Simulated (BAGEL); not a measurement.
**One shape, several levels: doublet C2HFN**

Wanted: a comparison of 4 runs (UHF/3-21G, ROHF/6-31G*, ROHF/aug-cc-pVDZ, UHF/aug-cc-pVDZ) of doublet C2HFN. 

The results are computed with BAGEL 1.2.2.

2 further runs of the same task are left out: 2 set aside as unsound or not needed.

### Step 1. The system as given

The species is C2HFN (5 atoms), meant as a doublet with charge 0. SMILES of the parent species: `N#C[CH-]F`. The shape is that of a GFN2-xTB optimisation. That shape belongs to the parent species and isn't relaxed for this state.

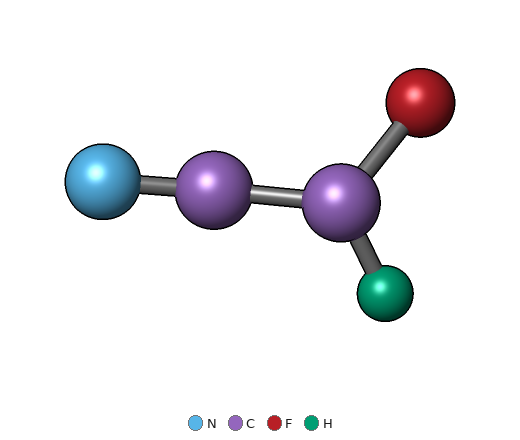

Viewed from a chosen angle; nitrogen blue, carbon purple, fluorine red, hydrogen teal.

### Step 2. The energy at UHF/3-21G (density fitting with qzvpp-jkfit) (run 1)

File calc.json:

```json
{ "bagel": [

{
  "title": "molecule",
  "basis": "3-21g",
  "df_basis": "qzvpp-jkfit",
  "angstrom": true,
  "geometry": [
    { "atom": "N", "xyz": [      -0.653610,      -1.093230,       1.547250 ] },
    { "atom": "C", "xyz": [      -0.266930,      -0.468610,       0.631480 ] },
    { "atom": "C", "xyz": [       0.333310,       0.396590,      -0.232200 ] },
    { "atom": "F", "xyz": [      -0.551190,       1.159840,      -1.083500 ] },
    { "atom": "H", "xyz": [       1.138420,       0.005420,      -0.863030 ] }
  ]
},

{
  "title": "uhf",
  "nopen": 1
},

{
  "title": "print",
  "file": "orbitals.molden",
  "orbitals": true
}

]}
```

Started as:

```console
$ BAGEL_NUM_THREADS=1 BAGEL calc.json > calc.out
```

Output:

```text
* using 1 threads per process

  ===============================================================
  ===============================================================

  *** Geometry ***

  { "atom" : "N", "xyz" : [     -1.235144,     -2.065905,      2.923879 ] },
  { "atom" : "C", "xyz" : [     -0.504425,     -0.885545,      1.193324 ] },
  { "atom" : "C", "xyz" : [      0.629865,      0.749446,     -0.438794 ] },
  { "atom" : "F", "xyz" : [     -1.041598,      2.191780,     -2.047518 ] },
  { "atom" : "H", "xyz" : [      2.151302,      0.010242,     -1.630890 ] },

  Number of auxiliary basis functions:      322

  Since a DF basis is specified, we compute 2- and 3-index integrals:
    o Being stored without compression. Storage requirement is 0.004 GB

  Number of basis functions:       38
  Number of electrons      :       29

    * METHOD: MOLECULE                             0.07

  *** Open-shell HF ***

  === Nuclear Repulsion ===
    90.9971738764

      * DIIS with orbital gradients will be used.

  === UHF iteration (3-21g) ===
      0       -228.65232482          0.07653492           0.02
      1       -228.71937305          0.07167644           0.02
      2       -228.74028517          0.06849521           0.02
      3       -228.85394806          0.00450202           0.02
      4       -228.85624971          0.00181047           0.02
      5       -228.85799038          0.00075854           0.02
      6       -228.85891336          0.00053350           0.02
      7       -228.85960970          0.00046238           0.02
      8       -228.86083348          0.00030287           0.02
      9       -228.86177903          0.00015593           0.02
     10       -228.86204301          0.00007990           0.02
     11       -228.86219148          0.00005575           0.02
     12       -228.86240702          0.00004167           0.02
     13       -228.86254174          0.00003220           0.02
     14       -228.86263956          0.00002172           0.02
     15       -228.86266440          0.00001278           0.02
     16       -228.86266597          0.00000888           0.02
     17       -228.86266567          0.00000610           0.02
     18       -228.86266591          0.00000377           0.02
     19       -228.86266611          0.00000174           0.02
     20       -228.86266612          0.00000067           0.02
     21       -228.86266611          0.00000041           0.02
     22       -228.86266611          0.00000028           0.02
     23       -228.86266612          0.00000021           0.02
     24       -228.86266612          0.00000013           0.02
     25       -228.86266612          0.00000006           0.02
     26       -228.86266612          0.00000004           0.02
     27       -228.86266612          0.00000002           0.02
     28       -228.86266612          0.00000001           0.02
     29       -228.86266612          0.00000001           0.02
    * SCF iteration converged.

    * S^2 (UHF) is 1.0297

    * Permanent dipole moment:
           (   -0.848093,    -0.017811,     0.391729) a.u.

    * METHOD: UHF                                  0.58

    * METHOD: PRINT                                0.00

  ===============================================================
```

It took 0.76 s on 1 thread of Arm Neoverse V1, shared host.

### Step 3. A single-point energy at ROHF/6-31G(d) (density fitting with qzvpp-jkfit, spherical functions) (run 2)

File job.json:

```json
{ "bagel": [

{
  "title": "molecule",
  "basis": "6-31gs.json",
  "df_basis": "qzvpp-jkfit",
  "angstrom": true,
  "geometry": [
    { "atom": "N", "xyz": [      -0.653610,      -1.093230,       1.547250 ] },
    { "atom": "C", "xyz": [      -0.266930,      -0.468610,       0.631480 ] },
    { "atom": "C", "xyz": [       0.333310,       0.396590,      -0.232200 ] },
    { "atom": "F", "xyz": [      -0.551190,       1.159840,      -1.083500 ] },
    { "atom": "H", "xyz": [       1.138420,       0.005420,      -0.863030 ] }
  ]
},

{
  "title": "rohf",
  "nopen": 1
},

{
  "title": "print",
  "file": "orbitals.molden",
  "orbitals": true
}

]}
```

The basis set 6-31G* is read from a file made from the Basis Set Exchange's data (not shown).

Started as:

```console
$ BAGEL_NUM_THREADS=1 BAGEL job.json > job.out
```

Output:

```text
* using 1 threads per process

  ===============================================================
  ===============================================================

  *** Geometry ***

  { "atom" : "N", "xyz" : [     -1.235144,     -2.065905,      2.923879 ] },
  { "atom" : "C", "xyz" : [     -0.504425,     -0.885545,      1.193324 ] },
  { "atom" : "C", "xyz" : [      0.629865,      0.749446,     -0.438794 ] },
  { "atom" : "F", "xyz" : [     -1.041598,      2.191780,     -2.047518 ] },
  { "atom" : "H", "xyz" : [      2.151302,      0.010242,     -1.630890 ] },

  Number of auxiliary basis functions:      322

  Since a DF basis is specified, we compute 2- and 3-index integrals:
    o Being stored without compression. Storage requirement is 0.009 GB

  Number of basis functions:       58
  Number of electrons      :       29

    * METHOD: MOLECULE                             0.08

  *** Open-shell HF ***

  === Nuclear Repulsion ===
    90.9971738764

      * DIIS with orbital gradients will be used.

  === ROHF iteration (6-31gs.json) ===
      0       -229.84037359          0.06344926           0.03
      1       -229.89468137          0.06386785           0.03
      2       -229.91242636          0.05959784           0.03
      3       -230.10202966          0.00465248           0.03
      4       -230.10337167          0.00221328           0.03
      5       -230.10442356          0.00104026           0.03
      6       -230.10488253          0.00049729           0.03
      7       -230.10510349          0.00021100           0.03
      8       -230.10520503          0.00008635           0.03
      9       -230.10526226          0.00005898           0.03
     10       -230.10525682          0.00003168           0.03
     11       -230.10526075          0.00001242           0.03
     12       -230.10526002          0.00000705           0.03
     13       -230.10526004          0.00000333           0.03
     14       -230.10526012          0.00000131           0.03
     15       -230.10526022          0.00000061           0.03
     16       -230.10526027          0.00000025           0.03
     17       -230.10526031          0.00000017           0.03
     18       -230.10526032          0.00000009           0.03
     19       -230.10526032          0.00000003           0.03
     20       -230.10526032          0.00000002           0.03
     21       -230.10526032          0.00000001           0.03
     22       -230.10526032          0.00000001           0.03
    * SCF iteration converged.

    * S^2 (ROHF) is 0.7500

    * Permanent dipole moment:
           (   -0.883116,    -0.129294,     0.552139) a.u.

    * METHOD: ROHF                                 0.75

    * METHOD: PRINT                                0.01

  ===============================================================
```

Run time: 0.97 s. Hardware: 1 thread of Arm Neoverse V1, shared host.

Run 3 isn't shown in full; the table further down has it.

### Step 4. The energy at UHF/aug-cc-pVDZ (density fitting with qzvpp-jkfit) (run 4)

File calc.json:

```json
{ "bagel": [

{
  "title": "molecule",
  "basis": "aug-cc-pvdz.json",
  "df_basis": "qzvpp-jkfit",
  "angstrom": true,
  "geometry": [
    { "atom": "N", "xyz": [   -0.653610,   -1.093230,    1.547250 ] },
    { "atom": "C", "xyz": [   -0.266930,   -0.468610,    0.631480 ] },
    { "atom": "C", "xyz": [    0.333310,    0.396590,   -0.232200 ] },
    { "atom": "F", "xyz": [   -0.551190,    1.159840,   -1.083500 ] },
    { "atom": "H", "xyz": [    1.138420,    0.005420,   -0.863030 ] }
  ]
},
{ "title": "uhf", "nopen": 1 },
{ "title": "print", "file": "orbitals.molden", "orbitals": true }

]}
```

The basis set aug-cc-pVDZ is read from a file made from the Basis Set Exchange's data (not shown).

Started as:

```console
$ BAGEL_NUM_THREADS=1 BAGEL calc.json > calc.out
```

Output:

```text
* using 1 threads per process

  ===============================================================
  ===============================================================

  *** Geometry ***

  { "atom" : "N", "xyz" : [     -1.235144,     -2.065905,      2.923879 ] },
  { "atom" : "C", "xyz" : [     -0.504425,     -0.885545,      1.193324 ] },
  { "atom" : "C", "xyz" : [      0.629865,      0.749446,     -0.438794 ] },
  { "atom" : "F", "xyz" : [     -1.041598,      2.191780,     -2.047518 ] },
  { "atom" : "H", "xyz" : [      2.151302,      0.010242,     -1.630890 ] },

  Number of auxiliary basis functions:      322

  Since a DF basis is specified, we compute 2- and 3-index integrals:
    o Being stored without compression. Storage requirement is 0.026 GB

  Number of basis functions:      101
  Number of electrons      :       29

    * METHOD: MOLECULE                             0.12

  *** Open-shell HF ***

  === Nuclear Repulsion ===
    90.9971738764

      * DIIS with orbital gradients will be used.

  === UHF iteration (aug-cc-pvdz.json) ===
      0       -229.82185786          0.04100687           0.06
      1       -229.93049203          0.04411969           0.06
      2       -229.96727413          0.03740839           0.06
      3       -230.14465203          0.00378723           0.07
      4       -230.14845308          0.00154258           0.07
      5       -230.15004710          0.00053708           0.06
      6       -230.15100781          0.00037315           0.06
      7       -230.15159755          0.00032333           0.06
      8       -230.15228372          0.00028066           0.06
      9       -230.15322236          0.00019074           0.06
     10       -230.15376655          0.00008248           0.06
     11       -230.15396657          0.00004283           0.06
     12       -230.15401808          0.00003144           0.06
     13       -230.15410103          0.00002572           0.06
     14       -230.15418797          0.00002329           0.06
     15       -230.15426417          0.00002089           0.06
     16       -230.15437257          0.00001575           0.06
     17       -230.15439179          0.00000769           0.06
     18       -230.15439302          0.00000797           0.06
     19       -230.15439427          0.00000623           0.06
     20       -230.15439428          0.00000430           0.06
     21       -230.15439410          0.00000196           0.06
     22       -230.15439417          0.00000128           0.06
     23       -230.15439431          0.00000069           0.06
     24       -230.15439435          0.00000030           0.06
     25       -230.15439435          0.00000012           0.06
     26       -230.15439435          0.00000008           0.06
     27       -230.15439435          0.00000006           0.06
     28       -230.15439435          0.00000005           0.06
     29       -230.15439435          0.00000003           0.06
     30       -230.15439435          0.00000002           0.06
     31       -230.15439435          0.00000001           0.06
     32       -230.15439435          0.00000001           0.06
    * SCF iteration converged.

    * S^2 (UHF) is 0.9999

    * Permanent dipole moment:
           (   -0.835327,    -0.055617,     0.467285) a.u.

    * METHOD: UHF                                  2.17

    * METHOD: PRINT                                0.03

  ===============================================================
```

It took 2.5 s on 1 thread of Arm Neoverse V1, shared host; peak memory 0.093 GiB.

### Step 5. The series

| run | level | energy (Eh) | dipole moment (D) | ⟨S²⟩ | wall time |
| --- | --- | --- | --- | --- | --- |
| 1 | UHF/3-21G (density fitting with qzvpp-jkfit) | -228.862666 | 2.37 | 1.030 | 0.76 s |
| 2 | ROHF/6-31G* (density fitting with qzvpp-jkfit, spherical functions) | -230.105260 | 2.67 | 0.750 | 0.97 s |
| 3 | ROHF/aug-cc-pVDZ (density fitting with qzvpp-jkfit) | -230.139564 | 2.71 | 0.750 | 2 s |
| 4 | UHF/aug-cc-pVDZ (density fitting with qzvpp-jkfit) | -230.154394 | 2.44 | 1.000 | 2.5 s |

### Step 6. What came out

| quantity | value |
| --- | --- |
| run 4: total energy | -230.15439 Eh |
| run 4: dipole moment | 2.44 D |
| run 4: ⟨S²⟩ | 1.000 |

The dipole moment (its size) runs from 2.37 D (UHF/3-21G) to 2.71 D (ROHF/aug-cc-pVDZ). The two ends differ in method and basis. Spin contamination of the reference: run 1 ⟨S²⟩ = 1.03, run 4 ⟨S²⟩ = 1.00. All runs together took 6.2 s, the longest 2.5 s.
